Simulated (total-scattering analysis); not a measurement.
# Coordination and bond angles in liquid MgCl₂

The sample is liquid MgCl₂ at 1050 K, 123 atoms in a periodic box. The method: ab initio molecular dynamics, DFT, PBE, plane waves, PAW, Langevin thermostat, no spin, fixed volume, run in the unnamed code. The density is 1.67 g/cm³, the mean pressure 0.6 GPa. All curves are averages over 3.9 ps. That is long enough for bond lengths and angles, too short for slow changes of the network. How it was made: a classical melt of SiO2 with the elements renamed and the cell rescaled, then run at 1560 K with the same functional and set to 1050 K at once.

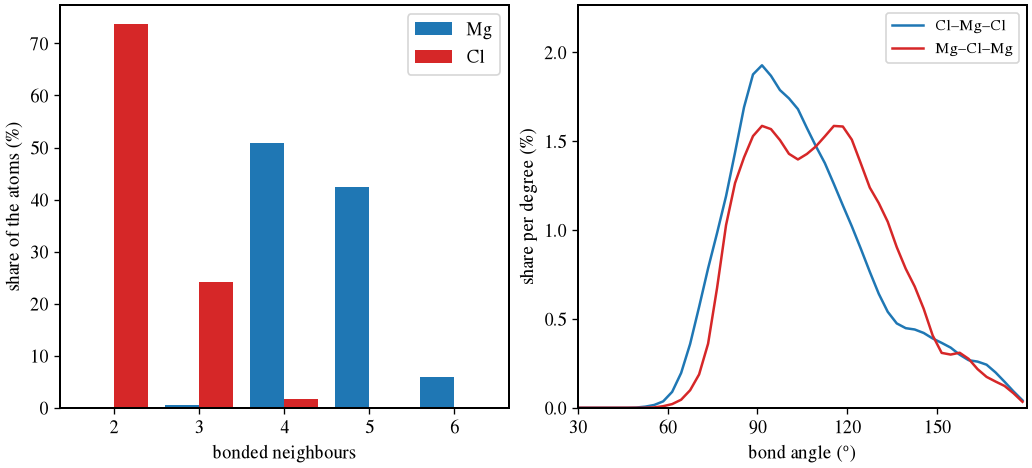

Two atoms count as bonded up to 3.40 Å for Mg–Cl, the first minimum of their pair function; no other pairs are counted. 51 % of the Mg atoms have four neighbours (4.54 on average). 74 % of the Cl atoms have two neighbours (2.27 on average). The Cl–Mg–Cl angle is most common between 86° and 104°. The Mg–Cl–Mg angle spreads widely and is most common between 86° and 124°.

Values given without a source come from calculations.

Measured cost: 22 min on 1 × NVIDIA GB200 (shared by up to 2 runs) with 16 threads of Arm Neoverse V2, shared host (unnamed code, dynamics of 2049 steps, PBE, MgCl2, 123 atoms, k-mesh 1×1×1, cutoff 420 eV).
